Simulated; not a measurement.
# Cr3N2: one candidate of a structure search, part 2 of 3

The task: take a trial cell of Cr3N2 to zero force and stress.

DFT PBE, scalar-relativistic, plane waves, PAW. The steps go on from the part before.

## (3) A loose first relaxation

Contents of input.yaml:

```yaml
crystal:
  lattice:
    - [3.28133209, 0.0, 0.0]
    - [0.0, 3.28133209, 0.0]
    - [0.0, 0.0, 6.12597146]
  atoms:
    - { symbol: Cr, position: [0.0, 0.0, 0.23414933], spin: 3.0 }
    - { symbol: Cr, position: [0.0, 0.0, 0.76585067], spin: 3.0 }
    - { symbol: Cr, position: [0.5, 0.5, 0.0], spin: 3.0 }
    - { symbol: "N", position: [0.0, 0.0, 0.5] }
    - { symbol: "N", position: [0.5, 0.5, 0.5] }
basis:
  ecutwfc: 420
kpoints:
  mp_grid: { grid: [6, 6, 4] }
hamiltonian:
  xc: pbe
scf:
  occupations: { method: gaussian, width: 0.1 }
  lower_state_search: "off"
output:
  forces: true
  stress: true
  eigenvalues: true
  populations: true
magnetization:
  spin_polarized: true
relax:
  adjacent_minimum: "off"
  f_tol: 0.04
  max_steps: 70
  cell: { stress_tol: 0.4 }
```

Run with:

```bash
> dft run input.yaml --threads 1 --pin off --max-ram 2560MiB --backend cpu --events-out ev --progress --plain --runs-dir out
```

What it wrote:

```text
Warning: RAYON_NUM_THREADS=1 ignored (pool sized by the plan → 1); use --threads N
Engine: dft, aarch64-unknown-linux-gnu
Pseudopotentials: kind: paw
Pseudopotential: Cr, paw, valence charge 14, recommended cutoff 420 eV (normal), Cr.paw
Pseudopotential: N, paw, valence charge 5, recommended cutoff 420 eV (normal), N.paw
Functional definition: PBE
  parameter kappa = 0.804
  parameter beta = 0.06672455060314922
  exchange = pbe_x(kappa = kappa, mu = beta*pi^2/3)
  correlation = pbe_c(beta = beta)
Crystal: 5 atoms, lattice volume = 65.959 Å³
Basis set: ecut = 420 eV, 1293 PW (Γ), exchange–correlation on 48×48×90 points (8 copies of the dense FFT grid, shifted against one another)
Bands: 37, of which v1, the nominal top of the filled ones, is band 26 counted from 1 (25 counted from 0)
Symmetry: 16 space group operations
Space group: P4/mmm (ITA 123), of the structure as read, at distance tolerance 4.0e-5 Å
Magnetic group: BNS 123.339 (UNI 999), of the structure as read, at distance tolerance 4.0e-5 Å
k-points: 30 of 144
Non-local potential: Cr, projectors of the file, l = 0: 3, l = 1: 2, l = 2: 3, l = 3: 1
Non-local potential: N, projectors of the file, l = 0: 2, l = 1: 2, l = 2: 1
PAW form: soft (Blöchl's): semilocal exchange-correlation on the pseudo side does not see the compensation charge
PAW one-centre angular grid: Cr, 590 points (default); XC on 64 Gauss nodes
PAW one-centre angular grid: N, 110 points (default); XC on 64 Gauss nodes
Initial density: superposition of atomic densities (chi_scale 0.1, normalization cell, long waves kept (reshape's long-wave potential 0.94 eV rms))
Starting moments: Σ|m| = 9 μB on 3 of 5 sites
Initial wavefunctions: pseudopotential atomic-orbital guess
Functional: x = pbe(κ = 0.804, μ = 0.2195149727645171), c = pbe(β = 0.06672455060314922)
SCF iter   1: F=—  HF=-10905.947318 eV  |F-HF|=—  |Δ(HF+E_count)|=         —  Δρ=1.72e-1 (↑1.54e-1 ↓1.72e-1)  dr2=1.62e2  dr2_m=2.47e0  M=5.209 μB ∫|m|=5.628 μB  β_m=0.30  ethr=3.10e-3  ⟨swp⟩=5.4  Hψ=7299  notcnv=0
preconditioner: auto → Kerker (q_TF=auto, 2.622 Å⁻¹)  [metal: Δε(μ)=0.011 eV  Ē_g=6.675 eV  σ=0.100 eV  W_gap=0.06  n_scr=16 (ndim 8)  ℏωp=24.2 eV  f_vac=0.000  D(μ)=2.99/eV (n_scr^D=28)]
spin=Collinear: Kerker preconditioning applied to the charge; magnetization (m = ρ↑ − ρ↓) channel mixes plain (no charge-response kernel on spin).
SCF iter   2: F=—  HF=-10900.233885 eV  |F-HF|=—  |Δ(HF+E_count)|=    5.71e0  Δρ=2.22e-1 (↑2.22e-1 ↓1.21e-1)  dr2=7.67e1  dr2_m=4.78e0  M=4.435 μB ∫|m|=4.883 μB  β_m=0.30  ethr=3.10e-3  ⟨swp⟩=3.2  Hψ=5124  notcnv=0  defer=148
Mixer restart at iter 2: flushing history
spin-set hold released at iteration 2 (the charge has settled, or the pull on large starting moments outlasts its swing): the magnetisation degrees of freedom join the quasi-Newton model from the next iteration; the mixer history was flushed
SCF iter   3: F=—  HF=-10901.796372 eV  |F-HF|=—  |Δ(HF+E_count)|=    1.56e0  Δρ=2.41e-1 (↑2.41e-1 ↓1.91e-1)  dr2=1.66e2  dr2_m=5.17e0  M=2.931 μB ∫|m|=3.294 μB  β_m=0.23  ethr=3.10e-3  ⟨swp⟩=3.1  Hψ=5644  notcnv=0  defer=128
SCF iter   4: F=—  HF=-10894.810793 eV  |F-HF|=—  |Δ(HF+E_count)|=    6.99e0  Δρ=9.23e-2 (↑9.23e-2 ↓3.88e-2)  dr2=1.11e1  dr2_m=1.14e0  M=5.002 μB ∫|m|=5.445 μB  β_m=0.19  ethr=3.10e-3  ⟨swp⟩=3.0  Hψ=4846  notcnv=0  defer=140
SCF iter   5: F=—  HF=-10893.999898 eV  |F-HF|=—  |Δ(HF+E_count)|=   8.11e-1  Δρ=4.62e-2 (↑4.33e-2 ↓4.62e-2)  dr2=1.74e1  dr2_m=2.75e-1  M=5.019 μB ∫|m|=5.539 μB  β_m=0.26  ethr=3.10e-3  ⟨swp⟩=2.0  Hψ=4429  notcnv=0  defer=119
SCF iter   6: F=—  HF=-10893.381596 eV  |F-HF|=—  |Δ(HF+E_count)|=   6.18e-1  Δρ=3.86e-2 (↑3.29e-2 ↓3.86e-2)  dr2=6.66e0  dr2_m=2.59e-1  M=4.689 μB ∫|m|=5.192 μB  β_m=0.26  ethr=3.10e-3  ⟨swp⟩=2.1  Hψ=3107  notcnv=0  defer=119
SCF iter   7: F=—  HF=-10893.040861 eV  |F-HF|=—  |Δ(HF+E_count)|=   3.41e-1  Δρ=3.05e-2 (↑3.05e-2 ↓2.00e-2)  dr2=6.38e-1  dr2_m=2.64e-1  M=4.516 μB ∫|m|=5.049 μB  β_m=0.37  ethr=3.10e-3  ⟨swp⟩=2.1  Hψ=3191  notcnv=0  defer=110
SCF iter   8: F=—  HF=-10893.074373 eV  |F-HF|=—  |Δ(HF+E_count)|=   3.35e-2  Δρ=3.84e-2 (↑1.85e-2 ↓3.84e-2)  dr2=1.83e0  dr2_m=3.01e-1  M=3.950 μB ∫|m|=4.607 μB  β_m=0.35  ethr=1.23e-3  ⟨swp⟩=2.5  Hψ=3245  notcnv=0  defer=110
SCF iter   9: F=—  HF=-10893.186023 eV  |F-HF|=—  |Δ(HF+E_count)|=   1.12e-1  Δρ=2.95e-2 (↑2.95e-2 ↓2.89e-2)  dr2=2.35e-1  dr2_m=4.60e-1  M=3.688 μB ∫|m|=5.250 μB  β_m=0.45  ethr=1.23e-3  ⟨swp⟩=2.0  Hψ=3043  notcnv=0  defer=110
SCF iter  10: F=—  HF=-10893.401637 eV  |F-HF|=—  |Δ(HF+E_count)|=   2.16e-1  Δρ=3.27e-2 (↑3.27e-2 ↓2.55e-2)  dr2=4.45e-1  dr2_m=4.63e-1  M=3.331 μB ∫|m|=6.188 μB  β_m=0.16  ethr=4.51e-4  ⟨swp⟩=2.0  Hψ=3224  notcnv=0  defer=116
SCF iter  11: F=—  HF=-10893.594086 eV  |F-HF|=—  |Δ(HF+E_count)|=   1.92e-1  Δρ=4.29e-2 (↑4.29e-2 ↓1.91e-2)  dr2=1.36e0  dr2_m=4.60e-1  M=3.132 μB ∫|m|=6.913 μB  β_m=0.09  ethr=4.51e-4  ⟨swp⟩=2.1  Hψ=3093  notcnv=0  defer=116
SCF iter  12: F=—  HF=-10893.806820 eV  |F-HF|=—  |Δ(HF+E_count)|=   2.13e-1  Δρ=2.78e-2 (↑2.78e-2 ↓2.33e-2)  dr2=2.55e-1  dr2_m=3.10e-1  M=2.842 μB ∫|m|=7.850 μB  β_m=0.89  ethr=4.51e-4  ⟨swp⟩=2.1  Hψ=3313  notcnv=0  defer=116
SCF iter  13: F=—  HF=-10893.924933 eV  |F-HF|=—  |Δ(HF+E_count)|=   1.18e-1  Δρ=1.28e-2 (↑1.28e-2 ↓6.33e-3)  dr2=1.69e-1  dr2_m=2.52e-2  M=2.785 μB ∫|m|=8.625 μB  β_m=0.94  ethr=4.51e-4  ⟨swp⟩=2.4  Hψ=4101  notcnv=0  defer=120
SCF iter  14: F=—  HF=-10893.927394 eV  |F-HF|=—  |Δ(HF+E_count)|=   2.46e-3  Δρ=6.76e-3 (↑6.76e-3 ↓5.11e-3)  dr2=2.79e-2  dr2_m=1.40e-2  M=2.643 μB ∫|m|=9.032 μB  β_m=0.97  ethr=3.24e-4  ⟨swp⟩=2.2  Hψ=3615  notcnv=0  defer=121
SCF iter  15: F=—  HF=-10893.915643 eV  |F-HF|=—  |Δ(HF+E_count)|=   1.18e-2  Δρ=1.08e-2 (↑1.08e-2 ↓3.60e-3)  dr2=7.12e-2  dr2_m=2.57e-2  M=2.856 μB ∫|m|=8.442 μB  β_m=0.77  ethr=5.37e-5  ⟨swp⟩=2.2  Hψ=3681  notcnv=0  defer=121
SCF iter  16: F=—  HF=-10893.921678 eV  |F-HF|=—  |Δ(HF+E_count)|=   6.03e-3  Δρ=7.85e-3 (↑7.85e-3 ↓4.15e-3)  dr2=1.59e-2  dr2_m=2.07e-2  M=2.828 μB ∫|m|=8.546 μB  β_m=0.88  ethr=5.37e-5  ⟨swp⟩=1.2  Hψ=2436  notcnv=0  defer=121
SCF iter  17: F=—  HF=-10893.936282 eV  |F-HF|=—  |Δ(HF+E_count)|=   1.46e-2  Δρ=2.52e-3 (↑1.92e-3 ↓2.52e-3)  dr2=5.69e-3  dr2_m=2.24e-3  M=2.750 μB ∫|m|=8.822 μB  β_m=0.72  ethr=3.06e-5  ⟨swp⟩=2.0  Hψ=3064  notcnv=0  defer=121
SCF iter  18: F=—  HF=-10893.936551 eV  |F-HF|=—  |Δ(HF+E_count)|=   2.69e-4  Δρ=1.55e-3 (↑1.55e-3 ↓6.36e-4)  dr2=3.58e-3  dr2_m=2.45e-4  M=2.713 μB ∫|m|=8.918 μB  β_m=0.80  ethr=1.09e-5  ⟨swp⟩=2.0  Hψ=2681  notcnv=0  defer=121
SCF iter  19: F=—  HF=-10893.936676 eV  |F-HF|=—  |Δ(HF+E_count)|=   1.25e-4  Δρ=2.87e-4 (↑2.87e-4 ↓2.25e-4)  dr2=4.03e-5  dr2_m=2.91e-5  M=2.737 μB ∫|m|=8.879 μB  β_m=0.73  ethr=6.88e-6  ⟨swp⟩=1.4  Hψ=2211  notcnv=0  defer=121
SCF iter  20: F=—  HF=-10893.935943 eV  |F-HF|=—  |Δ(HF+E_count)|=   7.33e-4  Δρ=2.37e-4 (↑2.37e-4 ↓2.17e-4)  dr2=5.57e-5  dr2_m=2.06e-5  M=2.740 μB ∫|m|=8.883 μB  β_m=0.86  ethr=7.75e-8  ⟨swp⟩=2.2  Hψ=2843  notcnv=0  defer=121
SCF iter  21: F=—  HF=-10893.935959 eV  |F-HF|=—  |Δ(HF+E_count)|=   1.56e-5  Δρ=1.10e-4 (↑9.95e-5 ↓1.10e-4)  dr2=3.03e-6  dr2_m=5.99e-6  M=2.744 μB ∫|m|=8.887 μB  β_m=0.93  ethr=7.75e-8  ⟨swp⟩=1.9  Hψ=2556  notcnv=0  defer=121
SCF iter  22: F=—  HF=-10893.935971 eV  |F-HF|=—  |Δ(HF+E_count)|=   1.25e-5  Δρ=1.42e-4 (↑1.42e-4 ↓1.31e-4)  dr2=3.92e-5  dr2_m=3.90e-6  M=2.747 μB ∫|m|=8.891 μB  β_m=0.93  ethr=5.83e-9  ⟨swp⟩=2.1  Hψ=3629  notcnv=0  defer=121
SCF iter  23: F=—  HF=-10893.935974 eV  |F-HF|=—  |Δ(HF+E_count)|=   2.66e-6  Δρ=6.07e-5 (↑6.07e-5 ↓3.84e-5)  dr2=1.42e-6  dr2_m=1.19e-6  M=2.753 μB ∫|m|=8.895 μB  β_m=0.97  ethr=5.83e-9  ⟨swp⟩=2.0  Hψ=3293  notcnv=0  defer=121
SCF iter  24: F=—  HF=-10893.935975 eV  |F-HF|=—  |Δ(HF+E_count)|=   7.99e-7  Δρ=1.94e-5 (↑1.50e-5 ↓1.94e-5)  dr2=3.85e-7  dr2_m=1.05e-7  M=2.755 μB ∫|m|=8.895 μB  β_m=0.87  ethr=2.74e-9  ⟨swp⟩=2.2  Hψ=3349  notcnv=0  defer=121
SCF iter  25: F=—  HF=-10893.935975 eV  |F-HF|=—  |Δ(HF+E_count)|=   3.68e-9  Δρ=7.59e-6 (↑7.34e-6 ↓7.59e-6)  dr2=1.50e-7  dr2_m=6.59e-9  M=2.755 μB ∫|m|=8.896 μB  β_m=0.77  ethr=7.41e-10  ⟨swp⟩=2.0  Hψ=2955  notcnv=0  defer=121
SCF iter  26: F=-10893.935975 eV  HF=-10893.935975 eV  |F-HF|=1.04e-8  |Δ(HF+E_count)|=   1.36e-8  Δρ=3.63e-6 (↑3.63e-6 ↓2.38e-6)  dr2=2.01e-8  dr2_m=2.40e-9  M=2.755 μB ∫|m|=8.896 μB  ethr=1.92e-10  ⟨swp⟩=8.2  Hψ=6665  notcnv=0
SCF 1 converged in 26 iterations: F = -10893.935975 eV  dr2 = 2.01e-8
relax step   1: F+E_penalty+E_count = -10893.93597466 eV  Δ(F+E_penalty+E_count) = +0.000e0 eV  max|allowed force component| = 3.410e0 eV/Å  Δτ_max = 0.0000 Å  P = -0.070 GPa  Ω = 65.959 Å³  (26 SCF iters, dr2 threshold 1.00e-7 eV, accepted)
[... from here on, the SCF cycles and remarks between the steps are left out ...]
relax step   2: F+E_penalty+E_count = -10894.59091884 eV  Δ(F+E_penalty+E_count) = -6.549e-1 eV  max|allowed force component| = 2.494e0 eV/Å  Δτ_max = 0.0174 Å  P = +1.950 GPa  Ω = 60.459 Å³  energy of the carried Pulay correction = +1.135e-2 eV  (14 SCF iters, dr2 threshold 5.00e-7 eV, accepted)
relax step   3: F+E_penalty+E_count = -10895.15327166 eV  Δ(F+E_penalty+E_count) = -5.624e-1 eV  max|allowed force component| = 2.329e-1 eV/Å  Δτ_max = 0.0565 Å  P = -3.363 GPa  Ω = 57.587 Å³  energy of the carried Pulay correction = +1.768e-2 eV  (16 SCF iters, dr2 threshold 5.00e-7 eV, accepted)
relax step   4: F+E_penalty+E_count = -10895.09693662 eV  Δ(F+E_penalty+E_count) = +5.634e-2 eV  max|allowed force component| = 6.365e-1 eV/Å  Δτ_max = 0.0502 Å  P = +5.631 GPa  Ω = 52.602 Å³  energy of the carried Pulay correction = +2.940e-2 eV  (19 SCF iters, dr2 threshold 5.00e-7 eV, rejected (line search))
relax step   5: F+E_penalty+E_count = -10895.20181357 eV  Δ(F+E_penalty+E_count) = -4.854e-2 eV  max|allowed force component| = 1.526e-1 eV/Å  Δτ_max = 0.0188 Å  P = +0.921 GPa  Ω = 55.349 Å³  energy of the carried Pulay correction = +2.282e-2 eV  (18 SCF iters, accepted)
relax step   6: F+E_penalty+E_count = -10895.20295932 eV  Δ(F+E_penalty+E_count) = -1.146e-3 eV  max|allowed force component| = 3.466e-2 eV/Å  Δτ_max = 0.0057 Å  P = +0.083 GPa  Ω = 55.652 Å³  energy of the carried Pulay correction = +2.211e-2 eV  (10 SCF iters, dr2 threshold 5.00e-7 eV, accepted)
relax step   7: F+E_penalty+E_count = -10895.20344168 eV  Δ(F+E_penalty+E_count) = -4.824e-4 eV  max|allowed force component| = 4.618e-2 eV/Å  Δτ_max = 0.0000 Å  P = +0.160 GPa  Ω = 55.652 Å³  stress off target by 1.05e0 GPa  SCF on the basis re-selected at this cell (its energy is not comparable with the rows above)  (8 SCF iters)
relax step   8: F+E_penalty+E_count = -10895.20414247 eV  Δ(F+E_penalty+E_count) = -7.008e-4 eV  max|allowed force component| = 2.498e-2 eV/Å  Δτ_max = 0.0010 Å  P = -0.146 GPa  Ω = 55.663 Å³  energy of the carried Pulay correction = -1.057e-4 eV  (8 SCF iters, dr2 threshold 5.00e-7 eV, accepted)
relax step   9: F+E_penalty+E_count = -10895.20428689 eV  Δ(F+E_penalty+E_count) = -1.444e-4 eV  max|allowed force component| = 2.570e-2 eV/Å  Δτ_max = 0.0000 Å  P = -0.139 GPa  Ω = 55.663 Å³  stress off target by 1.73e-1 GPa  SCF on the basis re-selected at this cell (its energy is not comparable with the rows above)  (7 SCF iters)
basis re-selected at this cell: Δ(F+E_penalty+E_count) = -1.444e-4 eV, ΔP = +0.007 GPa vs the last step (what re-selecting the basis moved, of the pressure what is left beyond the Pulay correction that the steps carried, after the strain that the cell walked since its last selection, with what the two solves' SCF thresholds leave and, on support functions, any second-order correction that the steps lacked; it is no measure of the basis error at this ecutwfc). This SCF's stress stands 1.73e-1 GPa from its target on what of the cell is left free (relax.cell.stress_tol is 4.00e-1 GPa) and its largest allowed force component is 2.57e-2 eV/Å (relax.f_tol is 4.00e-2 eV/Å): within both
SCF converged after 7 iterations
Magnetization: 2.6969 μB (27.3485 up, 24.6515 down)
Absolute magnetization: 7.2103 μB (∫|ρ↑−ρ↓|, with the PAW one-centre terms)
Spin contamination: 1.4617 ħ² per cell (⟨S²⟩ above its minimum at these occupations)
Per-site moments (μB) at R_I (Å): [(1.7771389918262692, 0.7521570886376546), (1.7771389918262672, 0.7521570886376538), (-1.859726926973958, 1.044422583522309), (-0.188022410725056, 0.7521570886376538), (0.041377880184194665, 0.8460506897981115)]
Free energy (F): -10895.204287 eV
Harris-Foulkes:  -10895.204287 eV  (|F-HF|=3.97e-10)
Internal energy: -10895.191458 eV  (E = F + TS)
E sigma→0 (E₀):  -10895.197872 eV
Entropy (-TS):   -0.012829 eV (-2.566 meV/atom)
Fermi energy:    14.284582 eV
--- Per-component energies (eV) ---
  E_band       = -582.577933
  E_kinetic    = 1273.837444
  E_local      = -4818.255728  (includes V_loc(G=0)·N_el)
  E_nonlocal   = 337.455146
  E_hartree    = 2032.620492
  E_xc         = -534.145704
  E_vxc        = -680.399676  (∫ρ·V_xc dr)
  E_paw        = -3841.681050  (= ΣΔE_a)
  E_vpaw       = -760.458566  (= ΣTr[D̂ρ^β])
  E_aug_tail   = 0.001284  (compensation charges beyond the density's cutoff)
  E_ewald      = -5345.023344
  E_smearing   = -0.012829  (= −TS)
  E_closure    = 0.000000  (closes the sum)
  Σ components = -10895.204287   (vs F -10895.204287, Δ=0.00e0)
--- Forces (eV/Å), atoms counted from 1 ---
  atom   1  Cr     0.00000000     0.00000000    -0.02570041
  atom   2  Cr    -0.00000000     0.00000000     0.02570041
  atom   3  Cr     0.00000000     0.00000000     0.00000000
  atom   4  N      0.00000000     0.00000000     0.00000000
  atom   5  N     -0.00000000     0.00000000     0.00000000
  max |Σ_I F_I| component: 6.94e-18 eV/Å
--- Stress (GPa, compression-positive) ---
       -0.121913      -0.000000      -0.000000
       -0.000000      -0.121913       0.000000
       -0.000000       0.000000      -0.173309
  P = ⅓ Tr σ = -0.1390 GPa (-1.390 kbar)
--- Band table (eV; the first three rows and the last of 60) ---
  k-point 0 ↑: bands = ["-58.4146", "-58.4065", "-56.0609", "-29.8332", "-29.7854", "-29.7134", "-29.7134", "-29.6961", "-29.6961", "-27.4122", "-27.4122", "-27.3505", "-3.7060", "4.4734", "7.3096", "8.1095", "9.4410", "9.4410", "10.0851", "10.8624", "11.3362", "11.9046", "13.2211", "13.2211", "13.6371", "13.8819", "13.8819", "14.0382", "14.7025", "15.1512", "16.0004", "16.0004", "16.3577", "16.6271", "17.7763", "17.7763", "18.9930"]
[... 3 lines left out ...]
--- Relaxed structure (7 steps of the walk, 6 accepted, 2 SCFs on fresh bases) ---
  F+E_penalty+E_count = -10895.20428689 eV   max|allowed force component| = 2.570e-2 eV/Å   (the final SCF, on the basis selected at the relaxed cell)
  cell:  # Å, volume = 55.6632 Å³
    - [2.9005972362850945, 3.519233442088888e-34, -9.384646457227256e-34]
    - [-2.1506426590543204e-33, 2.9005972362850945, 1.0166674388256789e-33]
    - [-2.3360447731032073e-33, 1.8980327329677274e-33, 6.61596708522603]
  atoms:
    - { symbol: Cr, position: [-6.278447432304755e-33, 5.1729413422077276e-36, 0.22439235254935144] }
    - { symbol: Cr, position: [-5.566788484813206e-33, 5.172941342207856e-36, 0.7756076474506486] }
    - { symbol: Cr, position: [0.5, 0.5, -6.01372059770744e-51] }
    - { symbol: N, position: [2.1959121095865483e-33, 9.056229718214099e-36, 0.5000000000000001] }
    - { symbol: N, position: [0.5, 0.5, 0.5000000000000001] }
--- Löwdin populations: 5 sites ---
  site symbol       q [e]    m [muB]
     0     Cr     13.5514     2.4937
     1     Cr     13.5514     2.4937
     2     Cr     13.9145    -2.1736
     3      N      5.2743    -0.2219
     4      N      5.4032     0.0610
  spilling = 0.005869 (of n_electrons = 52.000000)
```

Wall time 1.9 min (1 thread of Arm Neoverse V1, shared host); peak memory 0.41 GiB.

Step by step:

```
step  energy from step 1 (eV/cell)  largest force component (eV/Å)  pressure (GPa)  volume (Å³)
   1                        0.0000                          3.4096           -0.07        65.96
   2                       -0.6549                          2.4939            1.95        60.46
   3                       -1.2173                          0.2329           -3.36        57.59
   4                       -1.1610                          0.6365            5.63        52.60
   5                       -1.2658                          0.1526            0.92        55.35
   6                       -1.2670                          0.0347            0.08        55.65
   7                       -1.2675                          0.0462            0.16        55.65
   8                       -1.2682                          0.0250           -0.15        55.66
   9                       -1.2683                          0.0257           -0.14        55.66
```

Step 1 is the start. Steps 7, 9 each repeat the geometry before them on a plane-wave basis chosen anew, so the energy can jump there without any move. Step 4 was tried and not accepted.

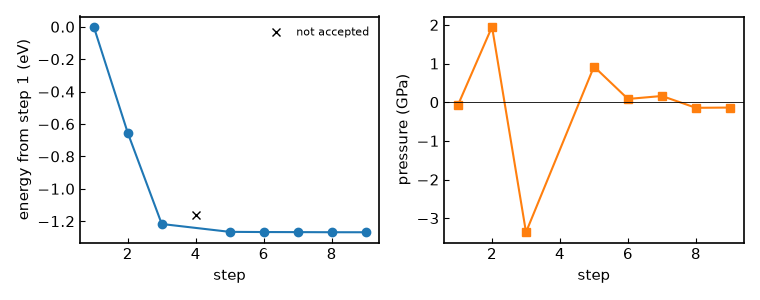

Energy and pressure along the relaxation.

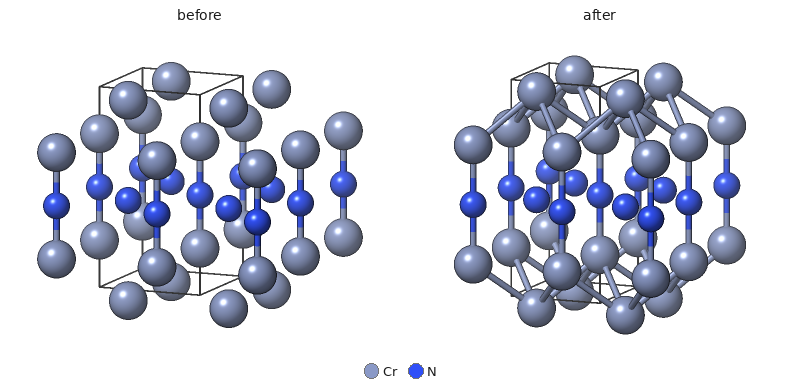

Before and after, at one scale.

|  | before | after | change |
| --- | --- | --- | --- |
| a (Å) | 3.281 | 2.901 | -11.6 % |
| b (Å) | 3.281 | 2.901 | -11.6 % |
| c (Å) | 6.126 | 6.616 | +8.0 % |
| volume (Å³/atom) | 13.19 | 11.13 | -15.6 % |
| shortest distance (Å) | 1.629 | 1.823 | +12.0 % |
| space group (0.01 Å) | P4/mmm | P4/mmm | same |

Forces and stress were held to the start's 16 operations: a distortion of lower symmetry was not tested.

Per atom:

| atom | moment in the atom's sphere (μB) | Löwdin electrons |
| --- | --- | --- |
| Cr1 | 1.78 | 13.55 |
| Cr2 | 1.78 | 13.55 |
| Cr3 | -1.86 | 13.91 |
| N4 | -0.19 | 5.27 |
| N5 | 0.04 | 5.40 |

The Löwdin counts miss 0.31 of the 52 electrons, which the atomic orbitals do not span, so they are no charges.

(Part 2 of 3 ends here.)
